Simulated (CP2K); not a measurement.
# The C K edge of cyclopropene in the gas phase

Cyclopropene (C₃H₄) as a free molecule: its C 1s excitations, computed by linear-response time-dependent DFT in CP2K (PBE with 45 % exact exchange, aug-cc-pVTZ basis) at a relaxed geometry; the core level is corrected by the GW2X method. Each line is drawn as a Gaussian of 0.4 eV full width. Dashed lines mark the ionisation thresholds.

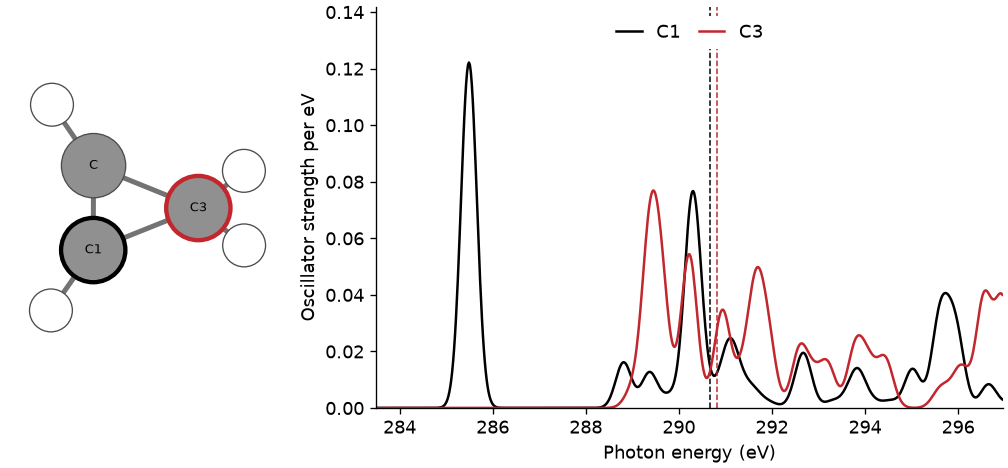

The first maxima lie at 285.5 eV for C1 (bonded to two C and H) and 289.5 eV for C3 (bonded to two C and two H). Their ionisation energies agree to within 0.2 eV. C1 stands for two atoms with the same bonds; the curves are for one atom. Against measured spectra such C 1s lines come out up to 2.5 eV too high, by how much varies from molecule to molecule. Vibrations aren't included. Above the threshold the continuum is cut into single lines by the finite basis, so their positions mean little.

Cost of the run (CP2K, core-level spectrum, PBEh(45%), all-electron, C3H4, 7 atoms, basis aug-cc-pVTZ): 30 s of wall time on 2 threads of Arm Neoverse V2, shared host.
